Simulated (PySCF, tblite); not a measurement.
# C₄H₈OS₂: a rotation path, then NMR shifts on frames, part 2 of 2

tblite 0.8.0 and PySCF 2.14.0. Atoms count from 0.

### 5 Shielding tensors: image 5, PBE0/pcSseg-1

The job: settings as JSON, then the geometry in Å.

```
{"job": {"kind": "nmr", "xc": "PBE0", "basis": "pcSseg-1", "pop": false}, "charge": 0, "multiplicity": 1}
C     -2.036800     0.226100     1.066700
O     -0.878900    -0.076800     0.316600
C     -0.673600     0.567200    -0.816900
S     -1.669800     1.704700    -1.424900
C      0.602700     0.194200    -1.511700
S      1.315900    -1.383500    -0.949900
C      2.030100    -0.861600     0.636500
H     -1.989600    -0.394700     1.958800
H     -2.044500     1.286000     1.331900
H     -2.935900     0.004200     0.488100
H      1.347200     0.980300    -1.364000
H      0.423300     0.098900    -2.582300
H      2.343200    -1.768400     1.142500
H      2.885800    -0.216100     0.459800
H      1.276500    -0.352400     1.226800
```

With the program's defaults for keys left out, this is: GIAO PBE0/pcSseg-1 NMR shielding, non-relativistic, gas phase.

Standard output:

```text
coarse grid: 13640 points
cycle   1  E = -1028.0943426121  dE =  8.713e-01  |g| = 5.241e-01  |ddm| = 3.542e+00
cycle   2  E = -1028.0132910614  dE =  8.105e-02  |g| = 8.196e-01  |ddm| = 1.173e+00
cycle   3  E = -1028.1553325330  dE = -1.420e-01  |g| = 1.175e-01  |ddm| = 7.556e-01
cycle   4  E = -1028.1578820363  dE = -2.550e-03  |g| = 6.652e-02  |ddm| = 1.848e-01
cycle   5  E = -1028.1588682035  dE = -9.862e-04  |g| = 2.018e-02  |ddm| = 7.784e-02
cycle   6  E = -1028.1589534959  dE = -8.529e-05  |g| = 3.689e-03  |ddm| = 2.156e-02
cycle   7  E = -1028.1589563098  dE = -2.814e-06  |g| = 1.440e-03  |ddm| = 4.829e-03
final grid: 122512 points
cycle   8  E = -1028.2166565918  dE = -2.362e-05  |g| = 1.317e-02  |ddm| = 2.927e-02
cycle   9  E = -1028.2166132766  dE =  4.332e-05  |g| = 1.945e-02  |ddm| = 2.397e-02
cycle  10  E = -1028.2166915696  dE = -7.829e-05  |g| = 2.122e-03  |ddm| = 1.580e-02
cycle  11  E = -1028.2166926139  dE = -1.044e-06  |g| = 3.043e-04  |ddm| = 1.977e-03
cycle  12  E = -1028.2166926279  dE = -1.405e-08  |g| = 1.825e-04  |ddm| = 4.451e-04
cycle  13  E = -1028.2166926357  dE = -7.722e-09  |g| = 5.631e-05  |ddm| = 2.451e-04
cycle  14  E = -1028.2166926364  dE = -7.922e-10  |g| = 1.142e-05  |ddm| = 6.743e-05
converged SCF energy = -1028.2166926364

GIAO shielding tensors (ppm)
atom      isotropic    diamagn.    paramagn.     s11        s22        s33       span
  0 C      127.124     243.208    -116.084     98.097    113.101    170.174     72.077
  1 O       59.947     402.069    -342.123   -214.300    120.196    273.944    488.243
  2 C      -41.841     254.073    -295.915   -209.741      1.875     82.342    292.083
  3 S       81.808    1057.357    -975.549   -411.858    -31.627    688.908   1100.766
  4 C      136.479     251.407    -114.928    116.785    127.926    164.726     47.941
  5 S      544.336    1055.852    -511.516    427.624    467.250    738.134    310.509
  6 C      164.936     251.223     -86.287    147.996    158.889    187.923     39.928
  7 H       27.374      28.609      -1.234     23.232     26.649     32.242      9.010
  8 H       27.512      28.333      -0.821     23.671     25.438     33.426      9.755
  9 H       27.487      27.899      -0.412     23.630     25.115     33.716     10.086
 10 H       27.993      30.493      -2.501     22.762     28.993     32.224      9.462
 11 H       27.745      29.848      -2.103     21.189     28.646     33.399     12.209
 12 H       29.825      29.417       0.408     25.256     26.262     37.957     12.701
 13 H       29.545      29.725      -0.180     24.148     27.427     37.059     12.911
 14 H       29.173      32.371      -3.198     22.389     30.439     34.691     12.303
```

Wall time 19 s (1 thread of AMD EPYC 7B13, shared host); peak memory 0.81 GiB.

This run: δ C2 228.8, C0 59.8, C4 50.4, C6 22.0, H7 4.34, H9 4.23 ppm.

### 6 Shielding tensors: image 6, PBE0/pcSseg-1

The job: settings as JSON, then the geometry in Å.

```
{"job": {"kind": "nmr", "xc": "PBE0", "basis": "pcSseg-1", "pop": false}, "charge": 0, "multiplicity": 1}
C     -2.002900     0.320300     1.100400
O     -0.783500     0.141600     0.409400
C     -0.697700     0.555500    -0.844100
S     -1.901600     1.303200    -1.647200
C      0.635300     0.298600    -1.476100
S      1.332600    -1.332800    -1.041300
C      2.009600    -0.974900     0.606100
H     -1.855900    -0.112500     2.087800
H     -2.238500     1.383900     1.175800
H     -2.817500    -0.183400     0.575500
H      1.356900     1.060100    -1.172300
H      0.535600     0.320400    -2.560300
H      2.340300    -1.925500     1.010900
H      2.849500    -0.291700     0.518100
H      1.233400    -0.554900     1.235400
```

Level: GIAO PBE0/pcSseg-1 NMR shielding, non-relativistic, gas phase.

Standard output:

```text
coarse grid: 13640 points
cycle   1  E = -1028.0970863063  dE =  8.613e-01  |g| = 5.205e-01  |ddm| = 3.530e+00
cycle   2  E = -1028.0187232932  dE =  7.836e-02  |g| = 8.088e-01  |ddm| = 1.130e+00
cycle   3  E = -1028.1567303612  dE = -1.380e-01  |g| = 1.185e-01  |ddm| = 7.342e-01
cycle   4  E = -1028.1593561612  dE = -2.626e-03  |g| = 6.598e-02  |ddm| = 1.831e-01
cycle   5  E = -1028.1603265843  dE = -9.704e-04  |g| = 1.976e-02  |ddm| = 7.640e-02
cycle   6  E = -1028.1604093558  dE = -8.277e-05  |g| = 3.536e-03  |ddm| = 2.136e-02
cycle   7  E = -1028.1604119045  dE = -2.549e-06  |g| = 1.391e-03  |ddm| = 4.569e-03
final grid: 122512 points
cycle   8  E = -1028.2174829466  dE = -2.246e-05  |g| = 1.306e-02  |ddm| = 2.880e-02
cycle   9  E = -1028.2174396969  dE =  4.325e-05  |g| = 1.926e-02  |ddm| = 2.380e-02
cycle  10  E = -1028.2175174715  dE = -7.777e-05  |g| = 2.166e-03  |ddm| = 1.581e-02
cycle  11  E = -1028.2175185848  dE = -1.113e-06  |g| = 3.688e-04  |ddm| = 2.139e-03
cycle  12  E = -1028.2175186078  dE = -2.300e-08  |g| = 1.886e-04  |ddm| = 4.938e-04
cycle  13  E = -1028.2175186161  dE = -8.276e-09  |g| = 5.054e-05  |ddm| = 2.425e-04
cycle  14  E = -1028.2175186167  dE = -6.376e-10  |g| = 1.113e-05  |ddm| = 6.209e-05
converged SCF energy = -1028.2175186167

GIAO shielding tensors (ppm)
atom      isotropic    diamagn.    paramagn.     s11        s22        s33       span
  0 C      127.057     242.882    -115.825     97.688    113.729    169.756     72.068
  1 O       73.866     402.676    -328.810   -192.565    138.589    275.575    468.139
  2 C      -45.847     253.643    -299.489   -215.149     -1.636     79.246    294.395
  3 S       42.290    1057.240   -1014.950   -499.192    -18.006    644.067   1143.258
  4 C      136.776     250.361    -113.586    117.839    133.031    159.458     41.619
  5 S      521.274    1055.764    -534.490    374.763    453.433    735.627    360.864
  6 C      164.207     251.277     -87.070    146.609    158.985    187.027     40.418
  7 H       27.408      28.644      -1.236     23.327     26.637     32.260      8.933
  8 H       27.536      28.103      -0.567     23.590     25.330     33.688     10.098
  9 H       27.484      28.035      -0.550     23.851     25.128     33.473      9.622
 10 H       28.185      30.482      -2.297     24.027     28.439     32.090      8.063
 11 H       27.811      30.168      -2.357     21.164     28.452     33.818     12.654
 12 H       29.845      29.314       0.531     25.275     26.372     37.889     12.614
 13 H       29.478      29.801      -0.323     24.271     27.507     36.657     12.386
 14 H       28.546      32.218      -3.672     21.275     29.653     34.710     13.435
```

Wall time 19 s (1 thread of AMD EPYC 7B13, shared host); peak memory 0.81 GiB.

Key values: δ C2 232.8, C0 59.9, C4 50.1, C6 22.7, H7 4.31, H9 4.23 ppm.

### 7 NMR shieldings: image 8, PBE0/pcSseg-1

The job: settings as JSON, then the geometry in Å.

```
{"job": {"kind": "nmr", "xc": "PBE0", "basis": "pcSseg-1", "pop": false}, "charge": 0, "multiplicity": 1}
C     -1.965500     0.527100     1.141600
O     -0.703700     0.581500     0.504100
C     -0.675900     0.491500    -0.822000
S     -2.003100     0.342800    -1.755500
C      0.705300     0.506900    -1.381700
S      1.434800    -1.173200    -1.265700
C      1.926500    -1.176600     0.480100
H     -1.773500     0.617900     2.208100
H     -2.600300     1.345400     0.793500
H     -2.466100    -0.418500     0.919000
H      1.356800     1.188700    -0.835700
H      0.683100     0.747700    -2.441700
H      2.322100    -2.165600     0.686000
H      2.694700    -0.425500     0.642700
H      1.060400    -0.981900     1.105100
```

With the program's defaults for keys left out, this is: GIAO PBE0/pcSseg-1 NMR shielding, non-relativistic, gas phase.

Standard output:

```text
coarse grid: 13640 points
cycle   1  E = -1028.0995043178  dE =  8.484e-01  |g| = 5.171e-01  |ddm| = 3.513e+00
cycle   2  E = -1028.0211312868  dE =  7.837e-02  |g| = 8.015e-01  |ddm| = 1.110e+00
cycle   3  E = -1028.1581081285  dE = -1.370e-01  |g| = 1.263e-01  |ddm| = 7.327e-01
cycle   4  E = -1028.1611341777  dE = -3.026e-03  |g| = 6.779e-02  |ddm| = 1.858e-01
cycle   5  E = -1028.1621506201  dE = -1.016e-03  |g| = 1.929e-02  |ddm| = 7.496e-02
cycle   6  E = -1028.1622302883  dE = -7.967e-05  |g| = 3.473e-03  |ddm| = 2.143e-02
cycle   7  E = -1028.1622327592  dE = -2.471e-06  |g| = 1.335e-03  |ddm| = 4.341e-03
final grid: 122512 points
cycle   8  E = -1028.2189678159  dE = -2.264e-05  |g| = 1.340e-02  |ddm| = 2.823e-02
cycle   9  E = -1028.2189213374  dE =  4.648e-05  |g| = 1.980e-02  |ddm| = 2.393e-02
cycle  10  E = -1028.2190044162  dE = -8.308e-05  |g| = 2.268e-03  |ddm| = 1.593e-02
cycle  11  E = -1028.2190056580  dE = -1.242e-06  |g| = 4.196e-04  |ddm| = 2.304e-03
cycle  12  E = -1028.2190056893  dE = -3.134e-08  |g| = 1.906e-04  |ddm| = 5.163e-04
cycle  13  E = -1028.2190056976  dE = -8.277e-09  |g| = 5.115e-05  |ddm| = 2.398e-04
cycle  14  E = -1028.2190056983  dE = -6.621e-10  |g| = 1.146e-05  |ddm| = 6.373e-05
converged SCF energy = -1028.2190056983

GIAO shielding tensors (ppm)
atom      isotropic    diamagn.    paramagn.     s11        s22        s33       span
  0 C      126.402     243.298    -116.895     97.777    112.372    169.058     71.281
  1 O       74.727     401.755    -327.028   -175.262    138.020    261.422    436.683
  2 C      -42.950     254.774    -297.724   -219.741      9.746     81.146    300.887
  3 S       63.320    1057.539    -994.219   -453.053    -10.522    653.534   1106.587
  4 C      136.058     249.394    -113.336    121.086    134.858    152.229     31.143
  5 S      488.932    1055.317    -566.385    332.431    409.964    724.401    391.970
  6 C      164.259     251.215     -86.956    145.843    161.812    185.122     39.279
  7 H       27.481      28.518      -1.037     23.648     26.328     32.467      8.818
  8 H       27.479      28.034      -0.555     23.495     25.306     33.637     10.142
  9 H       27.508      28.488      -0.980     24.112     25.234     33.178      9.067
 10 H       28.562      30.776      -2.215     25.354     27.592     32.739      7.384
 11 H       27.957      30.115      -2.158     22.577     27.796     33.499     10.922
 12 H       29.847      28.995       0.852     24.950     26.587     38.004     13.054
 13 H       29.537      29.974      -0.437     24.704     27.165     36.741     12.037
 14 H       29.039      32.175      -3.136     22.492     29.514     35.111     12.618
```

Wall time 19 s (1 thread of AMD EPYC 7B13, shared host); peak memory 0.81 GiB.

This run: δ C2 229.9, C0 60.5, C4 50.9, C6 22.7, H8 4.24, H7 4.24 ppm.

### 8 Side by side: NMR shifts

Shifts (ppm) of some atoms, chosen among heavy atoms and hydrogens apart, with basis size and wall time:

```csv
frame,C2,C6,H10,H14,O1,S3,S5,functions,time
image 0,226.0,20.8,3.23,2.97,260.4,441,-4,173,19 s
image 2,231.9,18.8,3.85,2.06,273.1,488,-9,173,19 s
image 5,228.8,22.0,3.72,2.54,276.1,422,-41,173,19 s
image 6,232.8,22.7,3.53,3.17,262.2,461,-18,173,19 s
image 8,229.9,22.7,3.16,2.68,261.4,440,15,173,19 s
```

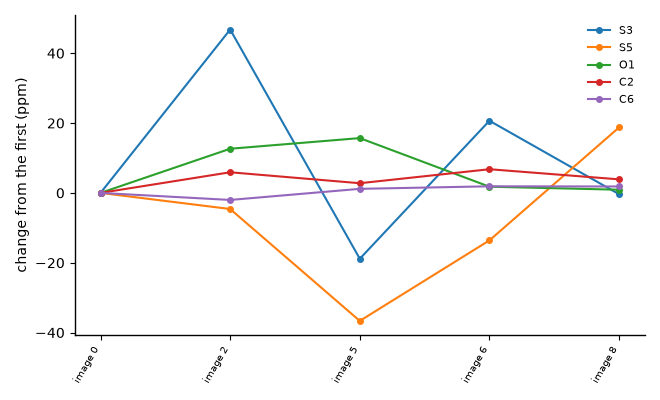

How five of the tabulated atoms move from run to run.

### 9 What came out

This closing draws on all 2 parts.

| quantity | value |
| --- | --- |
| barrier | 0.115 eV (2.7 kcal/mol) at image 5 |
| end to end (GFN2-xTB) | 0.052 eV |
| 13C shifts against TMS (PBE0/pcSseg-1, image 0) | 226.0, 61.1, 49.4, 20.8 ppm |
| 1H shifts against TMS (PBE0/pcSseg-1, image 0) | 4.24, 4.22, 4.15, 3.55, 3.23, 2.97, 1.98, 1.81 ppm |
| 17O shifts against H2O (PBE0/pcSseg-1, image 0) | 260.4 ppm |
| 33S shifts against CS2 (PBE0/pcSseg-1, image 0) | 441, -4 ppm |
| range of the shift of S3 | 422 to 488 ppm |

**Reading.** Along the band the dihedral turns by 167°, and the top (dihedral 18°) lies 2.7 kcal/mol above the start (GFN2-xTB, rough), so at room temperature this motion is fast. The top was not checked by a frequency run. Shifts at one fixed geometry are not the observed spectrum, which averages over the motion. In the first frame run (image 0): Shielding is most anisotropic at S3 (span 1141 ppm, paramagnetic term -997 ppm). In ppm, S3 moves most: its shift spreads over 66 ppm, from 422 (image 5) to 488 (image 2).
